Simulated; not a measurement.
Below: the transmission against energy of Ta wire along [110], 5 atoms a period, vacancy of one Ta.

Computed with an electronic-structure code: DFT PBE, plane waves, PAW; transmission of a junction in a wire. Settings: cutoff 350 eV, 1×1×3 k-mesh, Fermi-Dirac occupations, smearing width 0.05 eV, defect vacancy of one Ta, PAW set soft 2. The program's warnings: cutoff below recommended and xc potential rough in thin density. The program calls the step of the lead's Hamiltonian too large. The largest term of its error estimate for the conductance is 82 %. Spin-orbit coupling is left out.

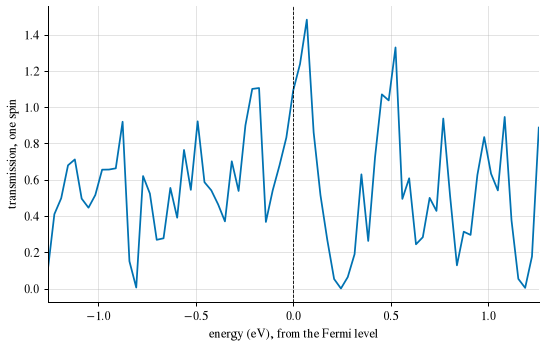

Transmission, one spin, plotted against energy.

Read off the main features.

At the Fermi level the transmission is 1.09. Each channel passes at most one electron wave, so a value between whole numbers means that at least one channel is partly reflected.

The run (SCF, transmission and DOS, PBE, Ta, 34 atoms, k-mesh 1×1×3, cutoff 350 eV) took 12 min on 4 threads of Arm Neoverse V1, shared host.

[Hosts, paths, dates, database ids (printed as entryN), source tags and the programs' standing remarks are cut or masked in the printed files.]
